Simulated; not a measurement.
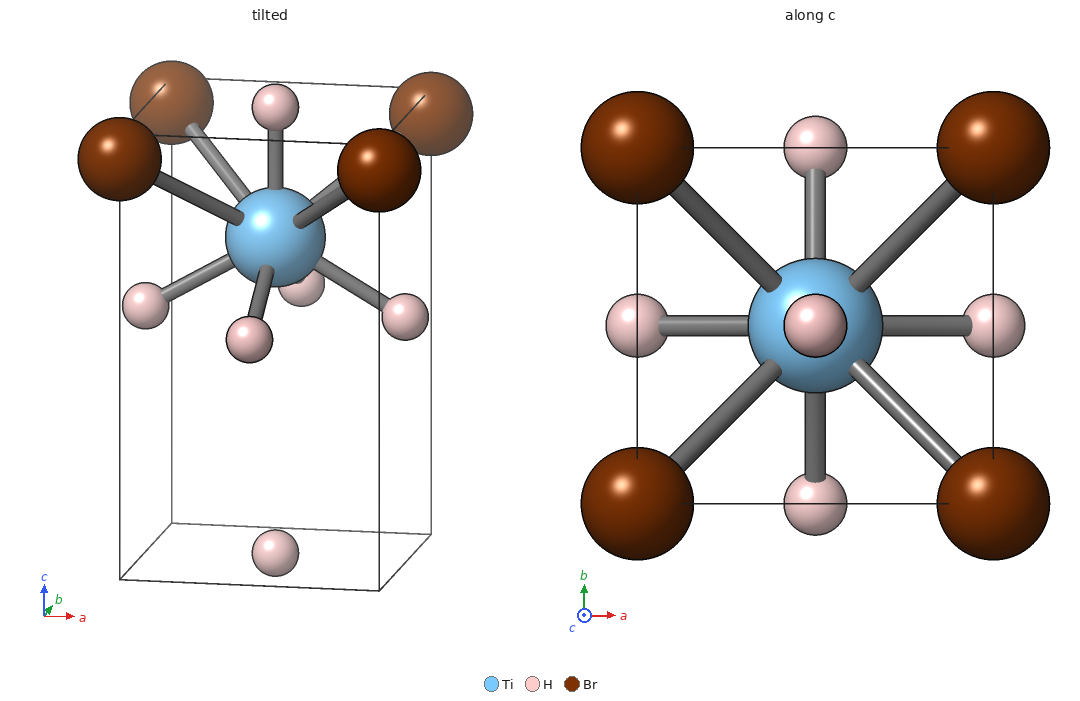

The crystal in a ball-and-stick representation, seen slightly off an axis and along the c axis. The parallelepiped is the conventional unit cell. Cell: a = 3.33 Å, b = 3.33 Å, c = 5.75 Å, α = 90.00°, β = 90.00°, γ = 90.00°.

The model was built from a structure type filled with these elements by a generator (whether the compound takes this form wasn't checked). Earlier steps of the study may have refined or changed the cell and positions. It was run through an electronic-structure code as a DFT input.

Question: Caption:

Answer: It has the composition TiH$_{3}$Br. The lattice is primitive tetragonal and the space group P4mm (No. 99). With Z = 1, the cell contains 1 Ti, 3 H, 1 Br. About every Ti there are five H and four Br (about 1.7 to 1.9 Å to H, 2.7 Å to Br). Br bonds to four Ti at about 2.7 Å. H takes two kinds of site: 2c with two Ti in a bent arrangement at about 1.9 Å; 1b with one Ti at about 1.7 Å. Not all metal-metal contacts are counted. The bonds build TiH3Br layers parallel to (001).

The numbers come from DFT PBE, scalar-relativistic, plane waves, PAW, using a 420 eV plane-wave basis, k-points on an 8×8×6 grid, Gaussian smearing of 0.02 eV, no spin polarisation.

Question: What is the electronic character?

Answer: A semiconductor at this level, with a gap of 1.60 eV, indirect.

Question: How are the electrons shared out in a Bader analysis?

Answer: Ti +1.64 e; H -0.47 to -0.28 e; Br -0.42 e.

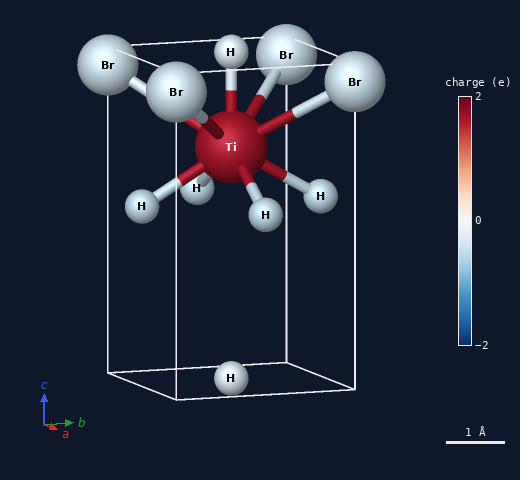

The atoms coloured by those charges. The run's cell of 5 atoms is drawn.

Question: Does the calculation find this structure at rest?

Answer: Yes. All forces vanish to within 0.01 eV/Å. The pressure is 0.0 GPa, close to zero.

Cost: the PBE single point behind this (5 atoms in its input) took 64 s of wall time on one thread of Intel Xeon Platinum 8488C (Sapphire Rapids), with a peak memory of 0.46 GiB. Command: `dft run input.yaml --threads 1 --pin off --max-ram 2560MiB --backend cpu --events-out ev --progress --plain --runs-dir out`. The host was shared with other jobs. The program was a development build.
